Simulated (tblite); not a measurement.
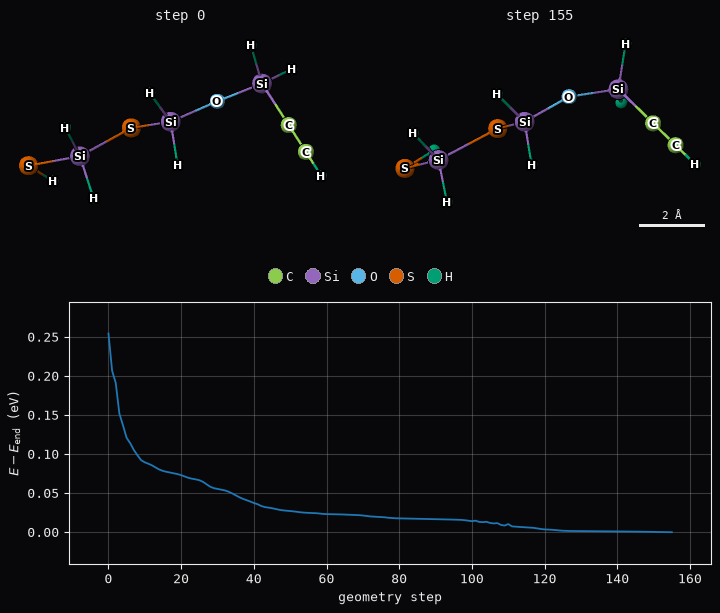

First and last geometry of a relaxation of C₂H₈OS₂Si₃, with the history of the run. Style: ball-and-stick. Shown at a tilt.

All numbers below come from tblite, GFN2-xTB geometry optimisation, gas phase. 

### What do the curves and the structures tell?

It converged. Over 155 geometry steps the energy falls by 0.254 eV. An H atom moves most after the best rigid fit: 1.50 Å. By element the largest moves are H 1.50 Å, O 1.08 Å, S 0.77 Å, Si 0.74 Å, C 0.41 Å. Near-neighbour distances that change, for instance: O–Si 1.659 → 1.598 Å, H–Si 1.485 → 1.460 Å, O–Si 1.660 → 1.638 Å, S–Si 2.122 → 2.139 Å. Among the angles between lasting bonds that change: Si–O–Si 137.1° → 156.1°, H–Si–H 107.8° → 116.2°, Si–S–Si 93.2° → 100.2°. Among other motions, groups turn about O–Si by about 135°, O–Si by about 125°, S–Si by about 45°. The run took 1.9 s on 1 thread of Arm Neoverse V1, with other jobs on the host.

```csv
step,"E − E(0), eV"
0,0.0000
1,-0.0476
2,-0.0633
3,-0.1025
4,-0.1176
5,-0.1336
6,-0.1406
7,-0.1492
8,-0.1561
9,-0.1622
10,-0.1649
18,-0.1789
25,-0.1878
33,-0.2025
41,-0.2185
48,-0.2264
56,-0.2298
63,-0.2314
71,-0.2336
79,-0.2365
86,-0.2373
94,-0.2382
102,-0.2412
109,-0.2459
117,-0.2488
124,-0.2521
132,-0.2530
140,-0.2532
147,-0.2538
155,-0.2544
```
